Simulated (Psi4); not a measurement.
**Run report: CHClFNSi, energy and gradient calculation**

System: CHClFNSi.
Method: wB97X-D/aug-cc-pVDZ, RKS (Psi4 1.11).

The geometry comes from this level: PBE0-D4/def2-TZVP.

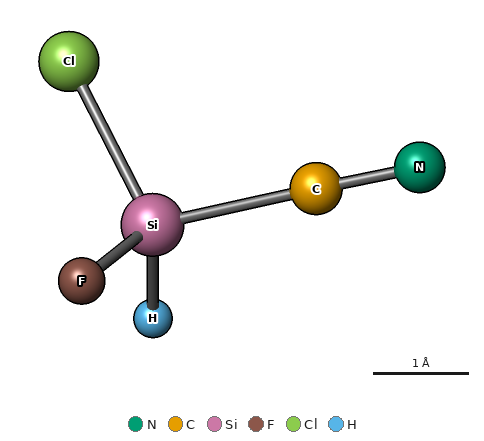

**Figure 1.** The input geometry (ball-and-stick view, seen at a tilt). Bond lengths as drawn: Cl–Si 2.02 Å, C–N 1.15 Å, C–Si 1.84 Å, F–Si 1.58 Å and H–Si 1.47 Å.

### Input (calc.inp)
```
memory 1.6 GB

molecule m {
  0 1
  N     -1.977800     0.308700     1.400100
  C     -1.043300     0.191200     0.738300
  Si     0.411900    -0.001400    -0.370200
  F      1.492700     1.050000     0.097500
  Cl     1.130200    -1.872300    -0.149400
  H      0.028400     0.259800    -1.762400
  symmetry c1
}

set {
  basis         aug-cc-pVDZ
  scf_type      df
  diis_max_vecs 4
}

result, w = gradient("wb97x-d", return_wfn=True)
print_variables()
```

Hardware: 1 thread of Intel Xeon (Granite Rapids), 16 GiB of memory available, shared host.

Launch command:
```bash
psi4 calc.inp calc.out -n 1
```

### Output
```
Psi4 1.11 release

gradient() will perform analytic gradient computation.

   => Loading Basis Set <=

    Name: AUG-CC-PVDZ
    Role: ORBITAL
    Keyword: BASIS

   => WB97X-D: Empirical Dispersion <=

    Chai and Head-Gordon Dispersion Correction

        s6 =       1.000000

         ---------------------------------------------------------
                                   SCF
                              RKS Reference
                        1 Threads,   1525 MiB Core
         ---------------------------------------------------------

  ==> Geometry <==

    Molecular point group: c1
    Full point group: C1

    Geometry (in Angstrom), charge = 0, multiplicity = 1:

       Center              X                  Y                   Z               Mass
    ------------   -----------------  -----------------  -----------------  -----------------
         N           -2.337747895014     0.663745812104     1.281151416575    14.003074004430
         C           -1.403247895014     0.546245812104     0.619351416575    12.000000000000
         SI           0.051952104986     0.353645812104    -0.489148583425    27.976926534650
         F            1.132752104986     1.405045812104    -0.021448583425    18.998403162730
         CL           0.770252104986    -1.517254187896    -0.268348583425    34.968852682000
         H           -0.331547895014     0.614845812104    -1.881348583425     1.007825032230

  Running in c1 symmetry.

  Rotational constants: A =      0.14835  B =      0.07779  C =      0.05534 [cm^-1]
  Rotational constants: A =   4447.47886  B =   2331.99669  C =   1659.10951 [MHz]
  Nuclear repulsion =  256.963226046751402

  Charge       = 0
  Multiplicity = 1
  Electrons    = 54
  Nalpha       = 27
  Nbeta        = 27

  ==> Algorithm <==

  SCF Algorithm Type is DF.
  DIIS enabled.
  MOM disabled.
  Fractional occupation disabled.
  Guess Type is SAD.
  Energy threshold   = 1.00e-08
  Density threshold  = 1.00e-08
  Integral threshold = 1.00e-12

  ==> Primary Basis <==

  Basis Set: AUG-CC-PVDZ
    Blend: AUG-CC-PVDZ
    Number of shells: 54
    Number of basis functions: 132
    Number of Cartesian functions: 142
    Spherical Harmonics?: true
    Max angular momentum: 2

  ==> DFT Potential <==

   => LibXC <=

    Version 7.1.2

   => Composite Functional: WB97X-D <=

    wB97X-D Hyb-GGA Exchange-Correlation Functional

    Deriv               =              1
    GGA                 =           TRUE
    Meta                =          FALSE

    Exchange Hybrid     =           TRUE
    MP2 Hybrid          =          FALSE

   => Exchange-Correlation Functionals <=

    1.0000   wB97X-D range-separated functional

   => Exact (HF) Exchange <=

    0.7780            HF,LR [omega = 0.2000]
    0.2220               HF

   => LibXC Density Thresholds  <==

    XC_HYB_GGA_XC_WB97X_D:  1.00E-14

   => Molecular Quadrature <=

    Radial Scheme          =       TREUTLER
    Pruning Scheme         =           NONE
    Nuclear Scheme         =       TREUTLER

    Blocking Scheme        =         OCTREE
    BS radius alpha        =              1
    Pruning alpha          =              1
    Radial Points          =             75
    Spherical Points       =            302
    Total Points           =         131564
    Total Blocks           =           1069
    Max Points             =            256
    Max Functions          =            132
    Weights Tolerance      =       1.00E-15

   => Loading Basis Set <=

    Name: (AUG-CC-PVDZ AUX)
    Role: JKFIT
    Keyword: DF_BASIS_SCF

  ==> Integral Setup <==

  DFHelper Memory: AOs need 0.218 GiB; user supplied 0.680 GiB.
  SCF_SUBTYPE=INCORE selected. In-core MEM_DF algorithm will be used.
  Using in-core AOs.

  ==> MemDFJK: Density-Fitted J/K Matrices <==

    J tasked:                   Yes
    K tasked:                   Yes
    wK tasked:                  Yes
    Omega:                2.000E-01
    Memory [MiB]:               695
    Algorithm:                 Core
    Schwarz Cutoff:           1E-12
    Mask sparsity (%):       0.0459
    Fitting Condition:        1E-10

   => Auxiliary Basis Set <=

  Basis Set: (AUG-CC-PVDZ AUX)
    Blend: AUG-CC-PVDZ-JKFIT
    Number of shells: 176
    Number of basis functions: 546
    Number of Cartesian functions: 638
    Spherical Harmonics?: true
    Max angular momentum: 3

  Cached 100.0% of DFT collocation blocks in 0.438 [GiB].

  Minimum eigenvalue in the overlap matrix is 2.9686861566E-04.
  Reciprocal condition number of the overlap matrix is 3.7410156409E-05.
    Using symmetric orthogonalization.

  ==> Pre-Iterations <==

  SCF Guess: Superposition of Atomic Densities via on-the-fly atomic UHF (no occupation information).

   -------------------------
    Irrep   Nso     Nmo
   -------------------------
     A        132     132
   -------------------------
    Total     132     132
   -------------------------

  ==> Iterations <==

                           Total Energy        Delta E     RMS |[F,P]|

   @DF-RKS iter SAD:  -942.23232551579963   -9.42232e+02   0.00000e+00
   @DF-RKS iter   1:  -942.91043886752061   -6.78113e-01   4.23441e-03 ADIIS/DIIS
   @DF-RKS iter   2:  -942.87262318997591    3.78157e-02   5.01583e-03 ADIIS/DIIS
   @DF-RKS iter   3:  -943.03671390098748   -1.64091e-01   8.92070e-04 ADIIS/DIIS
   @DF-RKS iter   4:  -943.04272991214259   -6.01601e-03   2.90951e-04 ADIIS/DIIS
   @DF-RKS iter   5:  -943.04328460352019   -5.54691e-04   8.46097e-05 DIIS
   @DF-RKS iter   6:  -943.04333908629917   -5.44828e-05   1.55685e-05 DIIS
   @DF-RKS iter   7:  -943.04334306688463   -3.98059e-06   6.68484e-06 DIIS
   @DF-RKS iter   8:  -943.04334338267051   -3.15786e-07   4.74631e-06 DIIS
   @DF-RKS iter   9:  -943.04334354435764   -1.61687e-07   2.33669e-06 DIIS
   @DF-RKS iter  10:  -943.04334358093627   -3.65786e-08   8.20004e-07 DIIS
   @DF-RKS iter  11:  -943.04334358596179   -5.02553e-09   2.71217e-07 DIIS
   @DF-RKS iter  12:  -943.04334358671849   -7.56700e-10   8.44732e-08 DIIS
   @DF-RKS iter  13:  -943.04334358684207   -1.23578e-10   4.89074e-08 DIIS
   @DF-RKS iter  14:  -943.04334358687095   -2.88765e-11   2.19191e-08 DIIS
   @DF-RKS iter  15:  -943.04334358687697   -6.02540e-12   1.57850e-08 DIIS
   @DF-RKS iter  16:  -943.04334358687720   -2.27374e-13   5.66128e-09 DIIS
  Energy and wave function converged.

  ==> Post-Iterations <==

   Electrons on quadrature grid:
      Ntotal   =   54.0000201200 ; deviation = 2.012e-05

    Orbital Energies [Eh]
    ---------------------

    Doubly Occupied:

       1A   -101.752755     2A    -66.429547     3A    -24.870687
       4A    -14.493193     5A    -10.350187     6A     -9.626079
       7A     -7.370978     8A     -7.364648     9A     -7.364361
      10A     -5.530590    11A     -3.877219    12A     -3.875872
      13A     -3.873093    14A     -1.344754    15A     -1.040974
      16A     -0.974894    17A     -0.731990    18A     -0.630924
      19A     -0.592744    20A     -0.587104    21A     -0.541205
      22A     -0.507074    23A     -0.482483    24A     -0.469213
      25A     -0.459152    26A     -0.450427    27A     -0.443315

    Virtual:

      28A      0.010072    29A      0.017251    30A      0.044396
      31A      0.054115    32A      0.058184    33A      0.060576
      34A      0.086473    35A      0.099756    36A      0.114935
      37A      0.123692    38A      0.128440    39A      0.134078
      40A      0.141945    41A      0.151384    42A      0.165317
      43A      0.175655    44A      0.187815    45A      0.198976
      46A      0.222211    47A      0.226855    48A      0.238704
      49A      0.248231    50A      0.268320    51A      0.280168
      52A      0.286741    53A      0.296103    54A      0.316852
      55A      0.318252    56A      0.333907    57A      0.345306
      58A      0.355100    59A      0.366395    60A      0.411316
      61A      0.430679    62A      0.440343    63A      0.445865
      64A      0.457440    65A      0.471026    66A      0.483745
      67A      0.497139    68A      0.508955    69A      0.524125
      70A      0.557950    71A      0.575820    72A      0.603934
      73A      0.646542    74A      0.658387    75A      0.673770
      76A      0.691221    77A      0.710787    78A      0.714499
      79A      0.741842    80A      0.793701    81A      0.805499
      82A      0.836739    83A      0.874061    84A      0.894277
      85A      0.897375    86A      0.917161    87A      0.925829
      88A      0.945258    89A      0.971104    90A      0.994732
      91A      1.007560    92A      1.046785    93A      1.121696
      94A      1.160419    95A      1.242412    96A      1.251463
      97A      1.262124    98A      1.307068    99A      1.328085
     100A      1.342679   101A      1.356513   102A      1.360698
     103A      1.402434   104A      1.420185   105A      1.471934
     106A      1.495702   107A      1.519651   108A      1.522579
     109A      1.538566   110A      1.577477   111A      1.589929
     112A      1.663725   113A      1.693801   114A      1.776577
     115A      1.828326   116A      1.884828   117A      1.899487
     118A      1.984544   119A      2.125119   120A      2.301905
     121A      2.381189   122A      2.384271   123A      2.617413
     124A      2.621483   125A      2.808671   126A      2.862402
     127A      3.171891   128A      4.529726   129A      4.538522
     130A      4.627748   131A      4.643950   132A      4.695120

    Final Occupation by Irrep:
              A
    DOCC [    27 ]
    NA   [    27 ]
    NB   [    27 ]

  @DF-RKS Final Energy:  -943.04334358687720

   => Energetics <=

    Nuclear Repulsion Energy =            256.9632260467514016
    One-Electron Energy =               -1812.1642221924698788
    Two-Electron Energy =                 664.2749635654871554
    DFT Exchange-Correlation Energy =     -52.1157295653368493
    Empirical Dispersion Energy =          -0.0015814413090677
    VV10 Nonlocal Energy =                  0.0000000000000000
    Total Energy =                       -943.0433435868771994

Computation Completed

Properties will be evaluated at   0.000000,   0.000000,   0.000000 [a0]

Properties computed using the SCF density matrix

 Multipole Moments:

 ------------------------------------------------------------------------------------
     Multipole            Electronic (a.u.)      Nuclear  (a.u.)        Total (a.u.)
 ------------------------------------------------------------------------------------

 L = 1.  Multiply by 2.5417464519 to convert [e a0] to [Debye]
 Dipole X            :          2.5968773           -2.0765942            0.5202831
 Dipole Y            :         -0.8113156            0.6456700           -0.1656456
 Dipole Z            :          0.6056889           -1.5122033           -0.9065144
 Magnitude           :                                                    1.0582539

 ------------------------------------------------------------------------------------

	total time  =          9 seconds =       0.15 minutes

         ------------------------------------------------------------
                                   SCF GRAD
         ------------------------------------------------------------

  ==> Geometry <==

    Molecular point group: c1
    Full point group: C1

    Geometry (in Angstrom), charge = 0, multiplicity = 1:

       Center              X                  Y                   Z               Mass
    ------------   -----------------  -----------------  -----------------  -----------------
         N           -2.337747895014     0.663745812104     1.281151416575    14.003074004430
         C           -1.403247895014     0.546245812104     0.619351416575    12.000000000000
         SI           0.051952104986     0.353645812104    -0.489148583425    27.976926534650
         F            1.132752104986     1.405045812104    -0.021448583425    18.998403162730
         CL           0.770252104986    -1.517254187896    -0.268348583425    34.968852682000
         H           -0.331547895014     0.614845812104    -1.881348583425     1.007825032230

  Nuclear repulsion =  256.963226046751402

  ==> Basis Set <==

  Basis Set: AUG-CC-PVDZ
    Blend: AUG-CC-PVDZ
    Number of shells: 54
    Number of basis functions: 132
    Number of Cartesian functions: 142
    Spherical Harmonics?: true
    Max angular momentum: 2

  ==> DFJKGrad: Density-Fitted SCF Gradients <==

    Gradient:                    1
    J tasked:                  Yes
    K tasked:                  Yes
    wK tasked:                 Yes
    Omega:               2.000E-01
    Integrals threads:           1
    Memory [MiB]:             1144
    Schwarz Cutoff:          1E-12
    Fitting Condition:       1E-10

   => Auxiliary Basis Set <=

  Basis Set: (AUG-CC-PVDZ AUX)
    Blend: AUG-CC-PVDZ-JKFIT
    Number of shells: 176
    Number of basis functions: 546
    Number of Cartesian functions: 638
    Spherical Harmonics?: true
    Max angular momentum: 3

  ==> DFT Potential <==

   => LibXC <=

    Version 7.1.2

   => Composite Functional: WB97X-D <=

    wB97X-D Hyb-GGA Exchange-Correlation Functional

    Deriv               =              1
    GGA                 =           TRUE
    Meta                =          FALSE

    Exchange Hybrid     =           TRUE
    MP2 Hybrid          =          FALSE

   => Exchange-Correlation Functionals <=

    1.0000   wB97X-D range-separated functional

   => Exact (HF) Exchange <=

    0.7780            HF,LR [omega = 0.2000]
    0.2220               HF

   => LibXC Density Thresholds  <==

    XC_HYB_GGA_XC_WB97X_D:  1.00E-14

   => Molecular Quadrature <=

    Radial Scheme          =       TREUTLER
    Pruning Scheme         =           NONE
    Nuclear Scheme         =       TREUTLER

    Blocking Scheme        =         OCTREE
    BS radius alpha        =              1
    Pruning alpha          =              1
    Radial Points          =             75
    Spherical Points       =            302
    Total Points           =         131564
    Total Blocks           =           1069
    Max Points             =            256
    Max Functions          =            132
    Weights Tolerance      =       1.00E-15

  -Total Gradient:
     Atom            X                  Y                   Z
    ------   -----------------  -----------------  -----------------
       1        0.015972742429    -0.002032185306    -0.011144554930
       2       -0.010717870904     0.001116041994     0.006926088311
       3        0.022034489573     0.010659422904     0.013415319188
       4       -0.022234510552    -0.021613226444    -0.010061030157
       5       -0.005292440535     0.012800843798    -0.001471116770
       6        0.000636650517    -0.000383256526     0.002656162149

	total time  =          3 seconds =       0.05 minutes

  Variable Map:
  ----------------------------------------------------------------------------
  "CURRENT ENERGY"                       =>    -943.043343586877
  "CURRENT REFERENCE ENERGY"             =>    -943.043343586877
  "DD SOLVATION ENERGY"                  =>       0.000000000000
  "DFT FUNCTIONAL TOTAL ENERGY"          =>    -943.041762145568
  "DFT TOTAL ENERGY"                     =>    -943.043343586877
  "DFT VV10 ENERGY"                      =>       0.000000000000
  "DFT XC ENERGY"                        =>     -52.115729565337
  "DISPERSION CORRECTION ENERGY"         =>      -0.001581441309
  "GRID ELECTRONS ALPHA"                 =>      27.000010060004
  "GRID ELECTRONS BETA"                  =>      27.000010060004
  "GRID ELECTRONS TOTAL"                 =>      54.000020120008
  "NUCLEAR REPULSION ENERGY"             =>     256.963226046751
  "ONE-ELECTRON ENERGY"                  =>   -1812.164222192470
  "PCM POLARIZATION ENERGY"              =>       0.000000000000
  "PE ENERGY"                            =>       0.000000000000
  "SCF ITERATION ENERGY"                 =>    -943.043343586877
  "SCF ITERATIONS"                       =>      16.000000000000
  "SCF TOTAL ENERGY"                     =>    -943.043343586877
  "TWO-ELECTRON ENERGY"                  =>     664.274963565487
  "WB97X-D DISPERSION CORRECTION ENERGY" =>      -0.001581441309
  "XC GRID RADIAL POINTS"                =>      75.000000000000
  "XC GRID SPHERICAL POINTS"             =>     302.000000000000
  "XC GRID TOTAL POINTS"                 =>  131564.000000000000

  Array Variable Map:
  ----------------------------------------------------------------------------
  "-D GRADIENT"                          =>      -0.000051526751 ... 0.000113254619 6 by 3
  "CURRENT DIPOLE"                       =>       0.520283094987 ... -0.906514395880 1 by 3
  "CURRENT GRADIENT"                     =>       0.015972742429 ... 0.002656162149 6 by 3
  "DFT TOTAL GRADIENT"                   =>       0.015972742429 ... 0.002656162149 6 by 3
  "SCF DIPOLE"                           =>       0.520283094987 ... -0.906514395880 1 by 3
  "SCF TOTAL ENERGIES"                   =>    -942.232325515800 ... -943.043343586877 1 by 17
  "SCF TOTAL GRADIENT"                   =>       0.015972742429 ... 0.002656162149 6 by 3

    Psi4 run time: 0:00:12.00
```

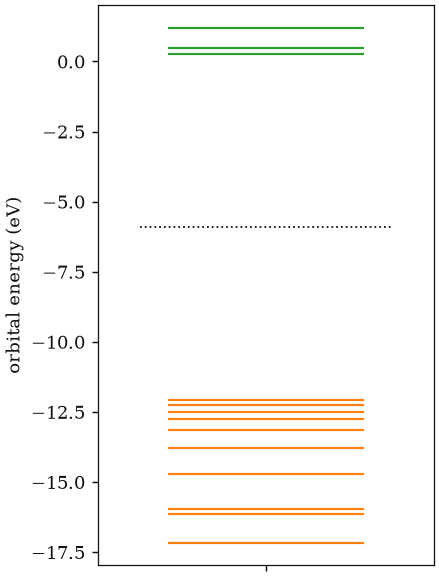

**Figure 2.** Orbital energies near the frontier; the dotted line parts filled from empty levels, and levels within 0.02 eV of each other stand side by side. Highest filled −12.06 eV, lowest empty 0.27 eV, 12.33 eV apart.

### Summary

| quantity | value |
| --- | --- |
| outcome | converged |
| total energy | −943.043344 hartree |
| dispersion energy | −0.001581 hartree |
| basis functions | 132 |
| largest force | 1.676 eV/Å |
| HOMO | −12.06 eV |
| LUMO | 0.27 eV |
| dipole moment | 2.69 D |
| wall time | 13 s |
| peak memory | 0.91 GiB |
